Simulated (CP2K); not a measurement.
# C2H7FGe (SMILES [CH3][GeH2][CH2]F): a chain of runs

Aim: a geometry optimisation (singlet C2H7FGe, PM6), then energy and gradient (doublet C2H7FGe+, PM6), then energy and gradient (doublet C2H7FGe+, PM6), then a geometry optimisation (doublet C2H7FGe+, PM6), then a geometry optimisation (doublet C2H7FGe+, PM6), then energy and gradient (singlet C2H7FGe, PM6) of C2H7FGe. 

Program for the calculation: CP2K 2026.2.

5 further runs of the same task are left out: 1 that didn't finish, 4 set aside as unsound or not needed.

**1. The molecule**

C2H7FGe has 11 atoms, charge 0, and is taken as a singlet. SMILES: `[CH3][GeH2][CH2]F`. Geometry: a rough force-field guess. This is one conformer, not always the lowest. The run starts from this shape.

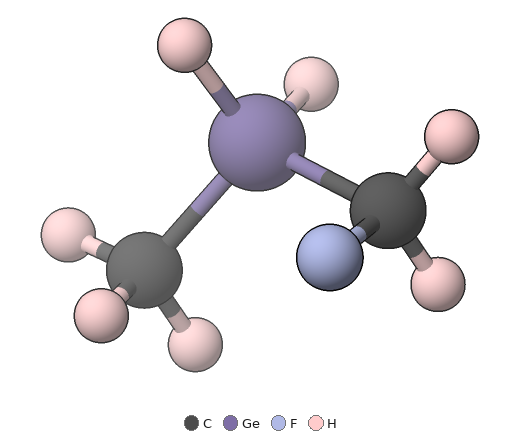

The structure, seen from a chosen angle (carbon dark grey, germanium purple, fluorine light blue, hydrogen pink).

**2. A structure relaxation at PM6 (run 1)**

molecule.xyz

```xyz
11

C      0.094200     1.536500    -0.321800
Ge     0.238500    -0.324700    -0.679100
C     -0.362700    -1.321800     0.873000
F      0.530600    -0.965800     1.964900
H     -1.015300     1.801300    -0.130100
H      0.673300     1.881700     0.534300
H      0.395700     2.156100    -1.223200
H     -0.595800    -0.701700    -1.899700
H      1.732100    -0.624300    -0.939400
H     -0.224800    -2.408500     0.711400
H     -1.400600    -1.085900     1.130400
```

calc.inp

```
&GLOBAL
  PROJECT_NAME calc
  RUN_TYPE GEO_OPT
  PRINT_LEVEL LOW
&END

&FORCE_EVAL
  METHOD Quickstep
  &DFT
    CHARGE 0
    MULTIPLICITY 1
    ! Quickstep
    &QS
      METHOD PM6
      EPS_DEFAULT 1.0E-10
      &SE
        &COULOMB
          CUTOFF [angstrom] 50
          RC_RANGE [angstrom] 0
        &END
        &EXCHANGE
          CUTOFF [angstrom] 50
          RC_RANGE [angstrom] 0
        &END
      &END
    &END
    ! isolated system
    &POISSON
      PERIODIC NONE
      POISSON_SOLVER ANALYTIC
    &END
    ! SCF settings
    &SCF
      SCF_GUESS ATOMIC
      EPS_SCF 1.0E-06
      MAX_SCF 150
      ADDED_MOS 4
      &DIAGONALIZATION
        ALGORITHM STANDARD
      &END
      &MIXING
        METHOD DIRECT_P_MIXING
        ALPHA 0.4
      &END
    &END
    ! extra output
    &PRINT
      &MOMENTS
        PERIODIC F
        REFERENCE COM
        MAX_MOMENT 1
      &END
      &MULLIKEN OFF
      &END
      &HIRSHFELD OFF
      &END
    &END
  &END
  ! structure
  &SUBSYS
    &CELL
      ABC [angstrom] 19.1 20.6 19.9
      PERIODIC NONE
    &END
    &TOPOLOGY
      COORD_FILE_NAME molecule.xyz
      COORD_FILE_FORMAT XYZ
      &CENTER_COORDINATES
      &END
    &END
  &END
&END

&MOTION
  &GEO_OPT
    OPTIMIZER LBFGS
    MAX_ITER 100
    MAX_FORCE 4.5E-04
    RMS_FORCE 3.0E-04
  &END
  ! extra output
  &PRINT
    &TRAJECTORY
      &EACH
        GEO_OPT 1
      &END
    &END
    &FORCES ON
      &EACH
        GEO_OPT 1
      &END
    &END
    &RESTART OFF
    &END
    &RESTART_HISTORY OFF
    &END
  &END
&END
```

Started as:

```bash
$ OMP_NUM_THREADS=1 cp2k.psmp calc.inp > calc.out
```

Standard output:

```text
CP2K| version string:                                       CP2K version 2026.2
[...]
 GLOBAL| Method name                                                        CP2K
[...]
 GLOBAL| Run type                                                        GEO_OPT
[...]
                             - Atoms:                                         11
[...]
                             - Spherical basis functions:                     23
[...]
 Number of electrons:                                                         26
[...]
     1 P_Mix/Diag. 0.40E+00    0.0     0.82102366       -26.8562740379 -2.69E+01
[...]
  *** SCF run converged in    19 steps ***
[...]
 ENERGY| Total FORCE_EVAL ( QS ) energy [hartree]            -32.743047461332836
[...]
 OPT| Step number                                                              1
[...]
 OPT| Total energy [hartree]                                      -32.7514345886
[...]
 OPT| Step number                                                             10
[...]
 OPT| Total energy [hartree]                                      -32.7531067221
[...]
 OPT| Step number                                                             11
[...]
 OPT| Total energy [hartree]                                      -32.7531083054
[...]
 ***                    GEOMETRY OPTIMIZATION COMPLETED                      ***
[...]
     9 DIIS/Diag.  0.86E-07    0.0     0.00000018       -32.7531083054 -3.57E-12
  *** SCF run converged in     9 steps ***
  Core-core repulsion energy [eV]:                           1583.36720079435736
  Core Hamiltonian energy [eV]:                             -1446.11768072495101
  Two-electron integral energy [eV]:                        -2057.01384532505836
  Electronic energy [eV]:                                   -2474.62460338748042
  Total energy [eV]:                                         -891.25740259312295
  Atomic reference energy [eV]:                               889.29876091929282
  Heat of formation [kcal/mol]:                               -45.16735358350899
[...]
 SE_DIPOLE| Moment [Debye]          0.73950245       0.19155046       1.56377910
 SE_DIPOLE| Derivative [a.u.]       0.00000000       0.00000000       0.00000000
 ENERGY| Total FORCE_EVAL ( QS ) energy [hartree]            -32.753108305382412
[...]
```

Wall time 2.1 s (1 thread of Intel Xeon Platinum 8259CL at 2.50GHz (Skylake/Cascade Lake), shared host); peak memory 0.19 GiB.

Steps, from the record of the run:

```csv
step,energy from the first frame kept (eV),largest force (eV/Å)
1,0.0000,0.7108
2,-0.0193,0.3589
3,-0.0365,0.1871
4,-0.0419,0.2199
5,-0.0438,0.1303
6,-0.0444,0.0474
7,-0.0449,0.0365
8,-0.0452,0.0334
9,-0.0453,0.0571
10,-0.0455,0.0228
11,-0.0455,0.0170
12,-0.0455,0.0170
```

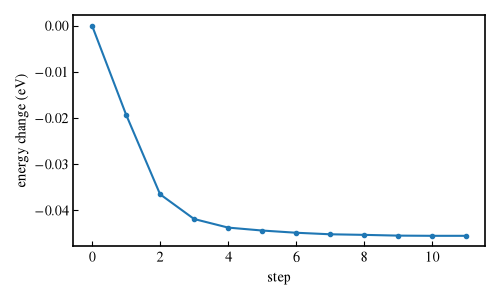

Energy along the run.

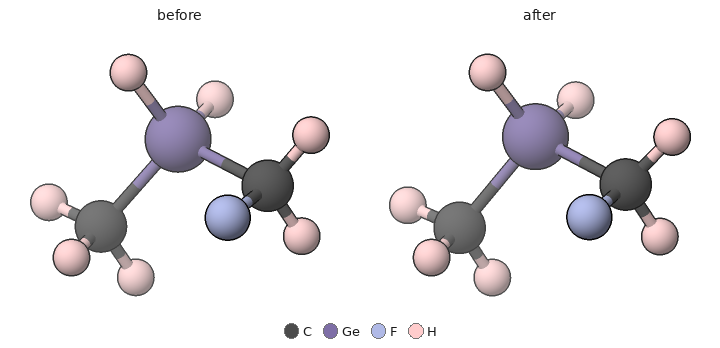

Before and after, at one scale.

After the run. Bond lengths: C1–Ge2 1.946 Å, Ge2–C3 1.964 Å, C3–F4 1.368 Å, C1–H5 1.094 Å, C1–H6 1.096 Å, C1–H7 1.094 Å, Ge2–H8 1.517 Å, Ge2–H9 1.518 Å, C3–H10 1.104 Å, C3–H11 1.104 Å. Some angles: C1–Ge2–C3 108.0°, Ge2–C3–F4 107.8°, C1–Ge2–H8 109.2°, C1–Ge2–H9 109.3°, C3–Ge2–H8 108.0°, C3–Ge2–H9 108.2°, Ge2–C1–H5 112.0°, Ge2–C1–H6 111.2°, Ge2–C1–H7 111.7°, Ge2–C3–H10 113.1°.

**3. The doublet cation: energy and forces at PM6 (run 2)**

molecule.xyz

```xyz
11

C      9.446294    11.993433     9.571578
Ge     9.662504    10.094813     9.205248
C      9.053612     9.097319    10.783747
F      9.857309     9.445097    11.834293
H      8.406139    12.251752     9.790744
H     10.039309    12.299440    10.440552
H      9.765057    12.607915     8.724750
H      8.775502     9.708074     8.036883
H     11.133271     9.790094     8.988727
H      9.136781     8.002864    10.662236
H      8.016172     9.340298    11.073342
```

molecule.inp

```
&GLOBAL
 PROJECT_NAME molecule
 RUN_TYPE ENERGY_FORCE
 PRINT_LEVEL MEDIUM
&END GLOBAL

&FORCE_EVAL
 METHOD QUICKSTEP
 &DFT
  CHARGE 1
  MULTIPLICITY 2
  SPIN_POLARIZED T
  &QS
   METHOD PM6
   EPS_DEFAULT 1.0E-10
   &SE
    &COULOMB
     CUTOFF [angstrom] 50
     RC_RANGE [angstrom] 0
    &END COULOMB
    &EXCHANGE
     CUTOFF [angstrom] 50
     RC_RANGE [angstrom] 0
    &END EXCHANGE
   &END SE
  &END QS
  &POISSON
   PERIODIC NONE
   POISSON_SOLVER ANALYTIC
  &END POISSON
  &SCF
   SCF_GUESS ATOMIC
   EPS_SCF 1.0E-06
   MAX_SCF 100
   ADDED_MOS 8
   &DIAGONALIZATION
    ALGORITHM STANDARD
   &END DIAGONALIZATION
   &MIXING
    METHOD DIRECT_P_MIXING
    ALPHA 0.4
   &END MIXING
  &END SCF
  &PRINT
   &MOMENTS
    PERIODIC F
    REFERENCE COM
    MAX_MOMENT 1
   &END MOMENTS
   &MO ON
    ENERGIES T
    OCCUPATION_NUMBERS T
    NDIGITS 6
    &EACH
     QS_SCF 0
    &END EACH
    ADD_LAST NUMERIC
   &END MO
   &HIRSHFELD OFF
   &END HIRSHFELD
  &END PRINT
 &END DFT
 &SUBSYS
  &CELL
   ABC [angstrom] 19.1 20.6 19.8
   PERIODIC NONE
  &END CELL
  &TOPOLOGY
   COORD_FILE_NAME molecule.xyz
   COORD_FILE_FORMAT XYZ
   &CENTER_COORDINATES
   &END CENTER_COORDINATES
  &END TOPOLOGY
 &END SUBSYS
 &PRINT
  &FORCES ON
  &END FORCES
 &END PRINT
&END FORCE_EVAL
```

Started as:

```bash
$ OMP_NUM_THREADS=1 cp2k.psmp -i molecule.inp -o molecule.out
```

Standard output:

```text
CP2K| version string:                                       CP2K version 2026.2
 CP2K| Input file name                                              molecule.inp

[... 11 lines left out ...]
 GLOBAL| CPU model name           Intel(R) Xeon(R) Platinum 8259CL CPU @ 2.50GHz
[... 162 lines left out ...]
  Step     Update method      Time    Convergence         Total energy    Change
[... 104 lines left out ...]
  Core-core repulsion energy [eV]:                           1583.36717046214903
  Core Hamiltonian energy [eV]:                             -1419.54056468714248
  Two-electron integral energy [eV]:                        -2088.49475995954390
  Electronic energy [eV]:                                   -2463.78794466691443

  Total energy [eV]:                                         -880.42077420476517

  Atomic reference energy [eV]:                               889.29876091929282
  Heat of formation [kcal/mol]:                               204.73125350214809

 *******************************************************************************
 *   ___                                                                       *
 *  /   \                                                                      *
 * [ABORT]                                                                     *
 *  \___/     SCF run NOT converged. To continue the calculation regardless,   *
 *    |             please set the keyword IGNORE_CONVERGENCE_FAILURE.         *
 *  O/|                                                                        *
 * /| |                                                                        *
 * / \                                                            qs_scf.F:702 *
 *******************************************************************************

 ===== Routine Calling Stack =====

            4 scf_env_do_scf
            3 qs_energies
            2 qs_forces
            1 CP2K
```

It took 2.1 s on 1 thread of Intel Xeon Platinum 8259CL at 2.50GHz (Skylake/Cascade Lake), shared host; peak memory 0.18 GiB.

The run stopped without converging.

**4. The doublet cation: energy and forces at PM6 (run 3)**

molecule.xyz is that of step 3.

job.inp

```
&GLOBAL
   PROJECT job
   RUN_TYPE ENERGY_FORCE
   PRINT_LEVEL MEDIUM
&END GLOBAL
&FORCE_EVAL
   METHOD Quickstep
   &DFT
      CHARGE 1
      MULTIPLICITY 2
      UKS T
      &QS
         METHOD PM6
         EPS_DEFAULT 1.0E-10
         &SE
            &COULOMB
               CUTOFF [angstrom] 50
               RC_RANGE [angstrom] 0
            &END COULOMB
            &EXCHANGE
               CUTOFF [angstrom] 50
               RC_RANGE [angstrom] 0
            &END EXCHANGE
         &END SE
      &END QS
      &POISSON
         PERIODIC NONE
         POISSON_SOLVER ANALYTIC
      &END POISSON
      &SCF
         SCF_GUESS ATOMIC
         EPS_SCF 1.0E-06
         MAX_SCF 40
         &OT ON
            MINIMIZER CG
            PRECONDITIONER FULL_SINGLE_INVERSE
         &END OT
         &OUTER_SCF
            EPS_SCF 1.0E-06
            MAX_SCF 10
         &END OUTER_SCF
      &END SCF
      &PRINT
         &MOMENTS
            PERIODIC F
            REFERENCE COM
            MAX_MOMENT 1
         &END MOMENTS
         &MO_CUBES
            NLUMO 3
            NHOMO -1
            WRITE_CUBE F
         &END MO_CUBES
         &HIRSHFELD OFF
         &END HIRSHFELD
      &END PRINT
   &END DFT
   &SUBSYS
      &CELL
         ABC [angstrom] 19.1 20.6 19.8
         PERIODIC NONE
      &END CELL
      &TOPOLOGY
         COORD_FILE_NAME molecule.xyz
         COORD_FILE_FORMAT XYZ
         &CENTER_COORDINATES
         &END CENTER_COORDINATES
      &END TOPOLOGY
   &END SUBSYS
   &PRINT
      &FORCES ON
      &END FORCES
   &END PRINT
&END FORCE_EVAL
```

Started as:

```bash
$ OMP_NUM_THREADS=1 cp2k.psmp -i job.inp -o job.out
```

Standard output, cut to the lines that bear on the results:

```text
CP2K| version string:                                       CP2K version 2026.2
[...]
 GLOBAL| Method name                                                        CP2K
[...]
 GLOBAL| Run type                                                   ENERGY_FORCE
[...]
                             - Atoms:                                         11
[...]
                             - Spherical basis functions:                     23
[...]
 Number of electrons:                                                         13
[...]
     1 OT CG       0.80E-01    0.1     0.19881748       -27.3205357420 -2.73E+01
[...]
    27 OT CG       0.42E+00    0.0     0.00000077       -32.3700041491 -2.85E-10
  *** SCF run converged in    27 steps ***
  Core-core repulsion energy [eV]:                           1583.36717046214903
  Core Hamiltonian energy [eV]:                             -1413.12617163998175
  Two-electron integral energy [eV]:                        -2102.14721432279975
  Electronic energy [eV]:                                   -2464.19977880138140
  Total energy [eV]:                                         -880.83260833923248
  Atomic reference energy [eV]:                               889.29876091929282
  Heat of formation [kcal/mol]:                               195.23413199300103
[...]
 SE_DIPOLE| Moment [Debye]          1.50703147       1.61114816       0.37869078
 SE_DIPOLE| Derivative [a.u.]       0.00000000       0.00000000       0.00000000
 *** WARNING in qs_scf_post_se.F:140 :: Printing of MO cube files not ***
 *** implemented for Semi-Empirical method.                           ***
 ENERGY| Total FORCE_EVAL ( QS ) energy [hartree]            -32.370004149166995
[...]
```

It took 4.5 s on 1 thread of Intel Xeon Platinum 8259CL at 2.50GHz (Skylake/Cascade Lake), shared host; peak memory 0.19 GiB.

[end of part 1 of 2]
